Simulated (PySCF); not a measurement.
EPR calculation of CH8F2OSi3 (charge −1)

- system: CH8F2OSi3, charge −1, multiplicity 2
- method: UKS B3LYP, IGLO-III on C F O Si, pcH-1 on H, non-relativistic, mean-field spin-orbit, GIAO (PySCF 2.14.0)

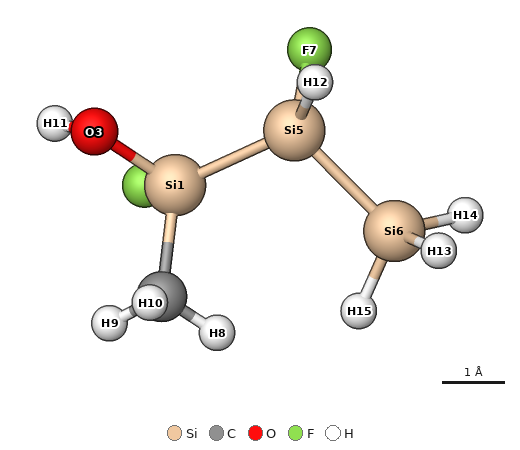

Figure 1. The structure (ball-and-stick view, seen at a tilt; atoms are numbered from 1 in the order of the input).

Input file
```
{"job": {"kind": "epr"}, "charge": -1, "multiplicity": 2}
Si    -1.106150    -0.046973    -0.665345
C     -0.497882    -1.830101    -0.506917
O     -2.765165    -0.026129    -0.284159
F     -1.258821     0.124429    -2.333079
Si    -0.023945     1.356194     0.824486
Si     2.208066     0.715609     0.796086
F     -0.272530     2.852640     0.089655
H      0.599805    -1.885855    -0.573301
H     -0.924367    -2.444172    -1.318114
H     -0.802100    -2.262022     0.458311
H     -3.261931    -0.023352    -1.108494
H     -0.332454     1.870473     2.234445
H      2.764241     0.440542     2.178759
H      3.236965     1.676612     0.227249
H      2.424881    -0.544045    -0.003760
```

The first line tells a small driver script what to run in PySCF; the rest is the geometry in Å.

Hardware: 1 CPU thread, shared host.

Launched with:
```bash
OMP_NUM_THREADS=1 python <driver script> task.json out
```

Log
```
UKS, coarse grid
  cycle   1  E = -1186.48424790  |g| = 8.59e-01
  cycle   2  E = -1185.96564415  |g| = 1.52e+00
  cycle   3  E = -1186.72906711  |g| = 1.21e-01
  cycle   4  E = -1186.73404456  |g| = 6.31e-02
  cycle   5  E = -1186.73563459  |g| = 1.24e-02
  cycle   6  E = -1186.73568557  |g| = 5.81e-03
  cycle   7  E = -1186.73569675  |g| = 1.03e-03
  cycle   8  E = -1186.73569781  |g| = 5.71e-04
UKS, final grid
  cycle   1  E = -1186.73560415  |g| = 7.31e-04
  cycle   2  E = -1186.73560398  |g| = 1.02e-03
  cycle   3  E = -1186.73560442  |g| = 1.11e-04
  cycle   4  E = -1186.73560442  |g| = 3.09e-05
  cycle   5  E = -1186.73560443  |g| = 1.96e-05
E = -1186.73560443 Eh   <S^2> = 0.7526 (exact 0.7500)
g shifts (ppm)      1          2          3
  rmc          -115       -115       -115
  gc             40         26          4
  oz_so       -1041        151       1908
  total       -1116         62       1797
hyperfine (MHz)  atom isotope    a_iso     a_fc   dipolar eigenvalues
    0  29Si    -190.84    -191.21    -34.44     14.52     19.92
    1   13C      -3.81      -3.81     -1.08      0.23      0.85
    2   17O       0.36       0.36     -2.40      1.07      1.33
    3   19F     388.38     388.13    -67.33    -63.11    130.44
    4  29Si     -57.08     -57.72    -61.73     28.48     33.25
    5  29Si      24.99      24.93     -5.29      1.38      3.91
    6   19F     423.30     423.00    -35.36    -31.42     66.78
    7    1H       0.91       0.91     -2.14     -1.21      3.35
    8    1H       7.56       7.56     -1.41     -0.98      2.39
    9    1H      18.89      18.89     -2.58     -0.85      3.44
   10    1H       4.00       4.00     -1.89     -1.16      3.04
   11    1H      96.35      96.35     -5.36     -0.79      6.15
   12    1H      22.64      22.64     -2.01     -1.20      3.20
   13    1H      50.87      50.86     -1.50     -0.92      2.41
   14    1H      -0.52      -0.52     -2.56     -0.88      3.44
```

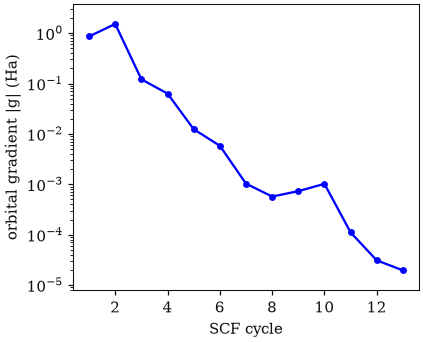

Figure 2. Convergence of the self-consistent field: orbital gradient |g| against the SCF cycle. All cycles printed in the log are drawn one after another.

Key numbers

```tsv
quantity	value
outcome	converged
total energy	−1186.735604 hartree
⟨S²⟩	0.753
isotropic g	2.0026
wall time	2.7 min
peak memory	1.4 GiB
```

Hardware used: one thread of Arm Neoverse V1. The machine was shared with other jobs.
